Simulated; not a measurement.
# Quasiparticle gap of GaAs (honeycomb monolayer), part 2 of 2

Aim: the quasiparticle gap of GaAs (honeycomb monolayer), starting from PBE.

PBE, then G0W0 on it, plane waves, PAW. Known limits of the many-body steps: not at the basis limit; coarse mesh for a sheet; no spin-orbit coupling.

So far. Step 2 (The PBE band structure): The gap is indirect, with the least direct gap 0.12 eV higher. Step 3 (G0W0 on the 6×6×1 mesh): The gap on the mesh goes from 1.12 eV to 2.13 eV, a correction of +1.01 eV. Between the two edge states, bare exchange in place of the xc potential would open the gap by 5.42 eV, and correlation takes back 4.41 eV.

## Step 3: G0W0 on the 6×6×1 mesh (continued)

Level of this step: G0W0 on PBE, plane waves, PAW; PAW set soft_1.

Limits: finite bands, cutoff and mesh; coarse mesh for a sheet; no spin-orbit coupling. v1 is the top filled band, c1 the lowest empty one. The levels before and after the correction (eV, zero at the valence-band top of each column):

```csv
,conduction bottom,valence top
Kohn-Sham,1.12,0.00
G0W0,2.13,0.00
```

```csv
,level,occupation,energy (eV)
Kohn-Sham,Γ v2-v1,2,-0.119
Kohn-Sham,Γ c1,0,1.123
Kohn-Sham,Γ c2,0,3.403
Kohn-Sham,(0.333 0.333 0) v2,2,-3.121
Kohn-Sham,(0.333 0.333 0) v1,2,0.000
Kohn-Sham,(0.333 0.333 0) c1,0,1.818
Kohn-Sham,(0.333 0.333 0) c2,0,5.447
G0W0,Γ v2-v1,2,-0.126
G0W0,Γ c1,0,2.132
G0W0,Γ c2,0,4.075
G0W0,(0.333 0.333 0) v2,2,-3.105
G0W0,(0.333 0.333 0) v1,2,0.000
G0W0,(0.333 0.333 0) c1,0,2.597
G0W0,(0.333 0.333 0) c2,0,6.076
```

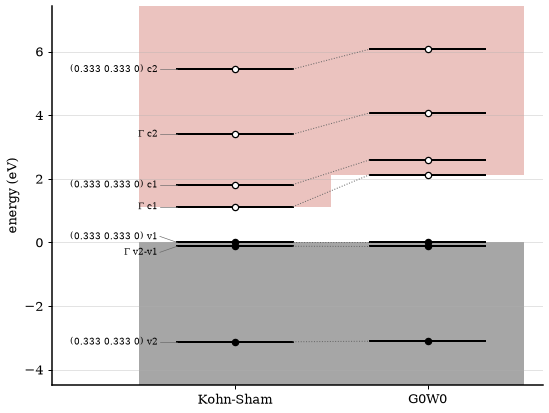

Levels before and after the correction. Shaded: valence and conduction bands. Filled marks are occupied levels, open marks empty ones.

The parts of the quasiparticle energy at the two band edges (eV; QP = start + Σx + Σc − Vxc):

```
 run               edge  start      Σx     Σc     Vxc     Z     QP
G0W0        valence top  -5.18  -14.11   1.19  -12.37  0.66  -5.74
G0W0  conduction bottom  -4.06  -10.42  -3.22  -14.10  0.70  -3.61
```

## Step 4: Spin-orbit coupling

Spin-orbit coupling can split or shift the edges; a non-collinear run measures by how much.

This step: DFT, PBE with spin-orbit coupling, plane waves, PAW; PAW set soft_1.

Input file input.yaml:

```yaml
crystal:
  lattice:
    - [4.0434596899, 0.0, 0.0]
    - [-2.021729845, 3.5017388106, 0.0]
    - [0.0, 0.0, 24.4]
  atoms:
    - { symbol: Ga, position: [0.3333333333, 0.6666666667, 0.4880720305] }
    - { symbol: As, position: [0.6666666667, 0.3333333333, 0.5119279695] }
  periodic: [true, true, false]
kpoints:
  mp_grid: { grid: [6, 6, 1] }
  band_path:
    path:
      - [0, 0, 0]
      - [0.5, 0, 0]
      - [0.3333333333333, 0.3333333333333, 0]
      - [0, 0, 0]
    npoints: 10
hamiltonian:
  xc: pbe
  pseudopotentials: { kind: paw_fr, paw: { folder: soft_1 } }
scf:
  occupations: { method: fermi_dirac, width: 0.02 }
  n_extra_bands: 8
magnetization:
  noncollinear: true
  spin_orbit: true
output:
  eigenvalues: true
```

On the command line:

```sh
> dft run input.yaml --threads 4 --pin off --max-ram 17510MiB --backend cpu --events-out ev --progress --plain --runs-dir out
```

Numbers of over 12 decimals in the logs are rounded to 6 here.

Output:

```text
[...]
non-collinear run that drives no moment, with spin-orbit: no starting moment large enough to seed its density (crystal.atoms[].spin), no starting occupations that ask for one, no magnetisation constraint and no magnetic field, so the semilocal B_xc is pinned to zero
Crystal: 2 atoms, lattice volume = 345.483 Å³
Basis set: ecut = 420 eV, 6789 PW (Γ)
Bands: 36, of which v1, the nominal top of the filled ones, is band 28 counted from 1 (27 counted from 0)
Symmetry: 6 space group operations + 6 with time reversal
[...]
k-points: 7 of 36 (time reversal used)
Projection manifold: j_resolved (fully-relativistic pseudo-atomic orbitals)
[...]
SCF iter   1: F=—  HF=-8639.548376 eV  |F-HF|=—  |Δ(HF+E_count)|=         —  Δρ=1.44e-2  dr2=1.22e0  dr2_m=0.00e0 (ungated)  ethr=3.10e-3  |M|=0.00e0 ∫|m|=0.00e0 μB  |m|>n=0.0e0 m-floor=0.0e0 τ_xc=0.0e0  β_m=0.30  ⟨swp⟩=13.6  Hψ=1755  notcnv=0
[...]
spin=Noncollinear: Resta preconditioning applied to the charge; magnetization (m_x, m_y, m_z) channels mix plain (no charge-response kernel on spin).
SCF iter   2: F=—  HF=-8639.300419 eV  |F-HF|=—  |Δ(HF+E_count)|=   2.48e-1  Δρ=8.70e-3  dr2=2.71e-1  dr2_m=0.00e0 (ungated)  ethr=3.10e-3  |M|=0.00e0 ∫|m|=0.00e0 μB  |m|>n=0.0e0 m-floor=0.0e0 τ_xc=0.0e0  β_m=0.38  ⟨swp⟩=3.1  Hψ=386  notcnv=0  defer=26
[...]
SCF iter   9: F=-8639.258001 eV  HF=-8639.258001 eV  |F-HF|=1.36e-8  |Δ(HF+E_count)|=   6.67e-8  Δρ=1.61e-6  dr2=8.17e-9  dr2_m=0.00e0 (ungated)  ethr=3.57e-10  |M|=0.00e0 ∫|m|=0.00e0 μB  |m|>n=0.0e0 m-floor=0.0e0 τ_xc=0.0e0  ⟨swp⟩=19.9  Hψ=1595  notcnv=0
SCF 1 converged in 9 iterations: F = -8639.258001 eV  dr2 = 8.17e-9
[...]
SCF converged after 9 iterations
Magnetization: |M| = 0.0000 μB,  M = (+0.0000, +0.0000, +0.0000) μB
Absolute magnetization: 0.0000 μB (∫|m|)
  site 0: m = (+0.0000, +0.0000, +0.0000) μB, |m| = 0.0000 μB  (R = 0.99 Å)
  site 1: m = (+0.0000, +0.0000, +0.0000) μB, |m| = 0.0000 μB  (R = 0.99 Å)
Free energy (F): -8639.258001 eV
[...]
Internal energy: -8639.258001 eV  (E = F + TS)
E sigma→0 (E₀):  -8639.258001 eV
Fermi energy:    -4.606276 eV
[...]
--- Band table (eV; the first three rows and the last of 7) ---
  k-point 0: bands = [... 24 lower, -5.4087, -5.4087, -5.1917, -5.1917, -4.0529, -4.0529, -1.7742 (-1.7742°), -1.7742 (-1.7742°), ... 4 higher]
  k-point 1: bands = [... 24 lower, -6.7118, -6.6253, -5.7524, -5.7450, -2.7211, -2.6321, -1.5835 (-1.5835°), -1.5589 (-1.5589°), ... 4 higher]
  k-point 2: bands = [... 24 lower, -6.4491, -6.4302, -6.2369, -6.2207, -2.9466, -2.9002, -1.9828, -1.9815, ... 4 higher]
  k-point 6: bands = [... 24 lower, -8.3346, -8.2701, -5.1863, -5.1723, -3.3778, -3.3441, 0.2644, 0.2746, ... 4 higher]
  ° read free of the cell's end (the report's vacuum.weakly_bound_levels)
```

Elapsed: 19 s, on 4 threads of Arm Neoverse V1, shared host; peak memory 1.3 GiB.

This step gave:

- filled bands: 28
- gap: 1.119 eV
- valence top at: K
- conduction bottom at: Γ
- least direct gap: 1.139 eV
- cell height: 24.4 Å
- thickness between outer atoms: 0.5821 Å
- ionisation potential (top face): 5.549 eV
- electron affinity (top face): 4.430 eV

The gap is that of PBE.

With spin-orbit coupling the PBE gap goes from 1.123 eV to 1.119 eV, a change of −0.004 eV, read at the same corners and edge points and on the mesh. Added to the G0W0 gap, 2.132 eV, it gives 2.128 eV.

## Step 5: Results

- PBE gap: 1.12 eV, indirect
- G0W0 gap on the mesh: 2.13 eV, from k = (0.333, 0.333, 0.000) to k = Γ
- with the spin-orbit change: 2.13 eV
- GW settings: 6×6×1 mesh, 669 empty bands, screening to 90 eV, PAW set soft_1 files
- known limits: not at the basis limit; coarse mesh for a sheet

G0W0 changes the gap by +1.01 eV, from 1.12 eV to 2.13 eV on the mesh: the valence edge shifts by −0.56 eV and the conduction edge by +0.45 eV on the run's own scale; in a sheet such absolute shifts are far from their band limit. Z is 0.66 and 0.70 at the edges. The GW step took 9.1 min, about 161 times the 3.4 s of the PBE step. Bands and cutoff are finite, so the gap is not at the basis limit. The miss can reach some tenths of an eV and take either sign; the mesh is an error of its own. The mesh in the plane is coarse for a sheet; gap and any exciton binding can still move on denser ones.

[Paths, hosts, dates, memory and timing lines, banners, echoed tables and standing remarks are left out of the program output.]

[Logs are printed without paths, hosts, clocks, repeated set-up lines and the standing remarks that a program may print on its own settings, such as how far it seeks lower states.]

[Runs of the session that timed out or met a known fault of the program may be left out.]

[Cells called generated may have been cut or substituted from an entry of the Crystallography Open Database or the Materials Project.]

[Hosts, paths, dates, database ids (printed as entryN), source tags and the programs' standing remarks are cut or masked in the printed files.]
